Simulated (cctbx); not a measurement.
# Structure factors of CsCaF₃: free atoms against the crystal

CsCaF₃ in the cubic space group Pm3̄m, with a = 4.558 Å. Static structure factors of the conventional cell, from a PBE density from GPAW (a 550 eV cutoff and 4 × 4 × 4 k-points), are set against those of free spherical atoms at the same places. The cell and the atoms were relaxed with PBE first. The right panel gives the relative changes of the structure factors for X-rays and for electrons, without the weakest reflections.

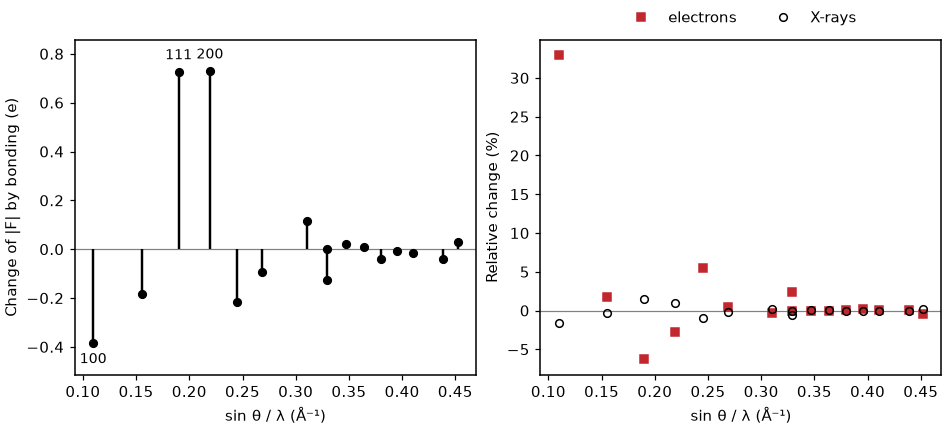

Among the reflections shown the largest change is on 200: |F| goes from 75.41 to 76.14 e, a change of +1.0 %. Past 0.31 Å⁻¹ no reflection shown changes by more than 0.13 e. The outer electrons, which bonding moves, are spread out in space, so they scatter to low angles; the compact cores rule the rest. Electrons feel the nuclei and the electrons together, and at low angles the two nearly cancel, so the same change of density weighs more: for electrons the structure factor of 100 changes by 33.0 %, for X-rays by −1.6 %.

| reflection | d (Å) | free atoms (e) | crystal (e) | change (e) |
| --- | --- | --- | --- | --- |
| 100 | 4.558 | 24.83 | 24.44 | −0.386 |
| 110 | 3.223 | 55.11 | 54.93 | −0.185 |
| 111 | 2.632 | 50.51 | 51.24 | 0.727 |
| 200 | 2.279 | 75.41 | 76.14 | 0.730 |
| 210 | 2.038 | 22.05 | 21.83 | −0.218 |
| 211 | 1.861 | 46.62 | 46.53 | −0.092 |
| 220 | 1.612 | 63.50 | 63.62 | 0.114 |
| 221 | 1.519 | 20.78 | 20.78 | −0.001 |

Unless a measurement is named, the values are calculated.

Measured cost of this study's runs, whether or not they are used above (CsCaF3), on shared hosts:

| program | run | level | atoms | k-mesh | cutoff | hardware | wall time |
| --- | --- | --- | --- | --- | --- | --- | --- |
| GPAW | SCF and density | PBE | 5 | 4×4×4 | 550 eV | 4 MPI ranks of AMD EPYC 9B45 (Zen 5) | 4.5 s |
| cctbx | structure factors | – | – | – | – | 1 thread of AMD EPYC 9B45 (Zen 5) | 0.75 s |

Each time is that of one step. Some steps read the files of earlier runs, which need not all be listed here.
